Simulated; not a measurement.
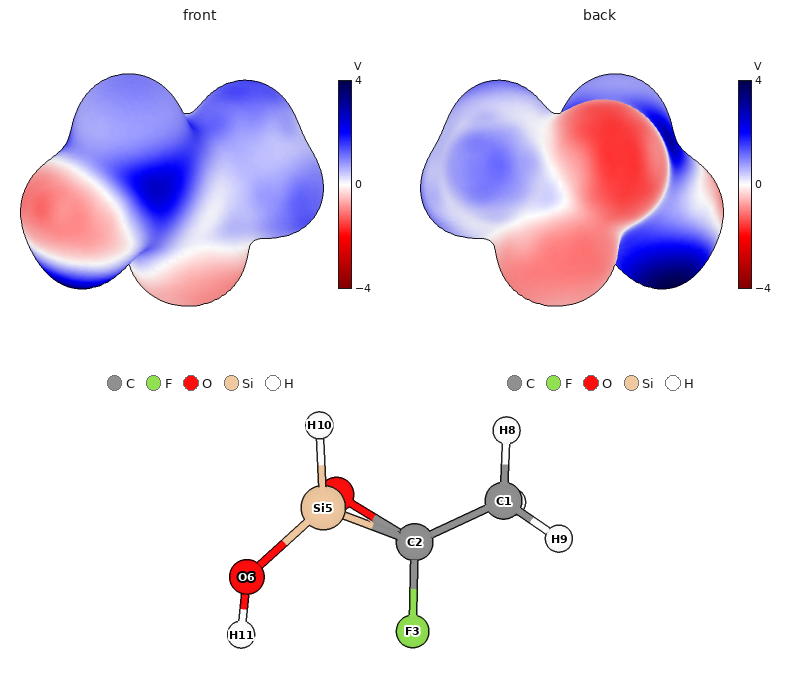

Figure. C2H5FO2Si. The molecular electrostatic potential painted on the density surface at 0.004 e/bohr³, seen from the front and from behind; the colour scale runs from red (negative) to blue (positive). The bare structure is drawn below in the same view.

Geometry: PBE0-D4/def2-TZVP.

All numbers below come from RKS PBE0-D4/def2-TZVPP.

| atom | x (Å) | y (Å) | z (Å) |
| --- | --- | --- | --- |
| C | 0.5459 | -0.9781 | -1.3246 |
| C | -0.2095 | -0.0995 | -0.3894 |
| F | -1.5298 | -0.0270 | -0.7835 |
| O | 0.3306 | 1.2382 | -0.2562 |
| Si | 0.1609 | 0.5726 | 1.2546 |
| O | -0.9739 | 1.1391 | 2.2665 |
| H | 0.5103 | -0.5516 | -2.3316 |
| H | 1.5879 | -1.0593 | -1.0148 |
| H | 0.1039 | -1.9751 | -1.3450 |
| H | 1.3783 | 0.3551 | 2.0501 |
| H | -1.8392 | 1.3285 | 1.8945 |

Which sites attract a positive test charge, and which a negative one?

A positive charge is drawn to the negative regions and a negative charge to the positive ones. The most negative region (about −1.6 V) lies over O4, the most positive (about +3.8 V) over H11. O4 is a likely acceptor of a hydrogen bond.

The PBE0-D4/def2-TZVPP single point behind this (11 atoms in its input) took 6 s on 4 threads (processor not recorded). Command: `dft run in.yaml --threads 4 --pin off --events-out ev --progress --plain --max-ram 10444MiB`. The program was a development build.
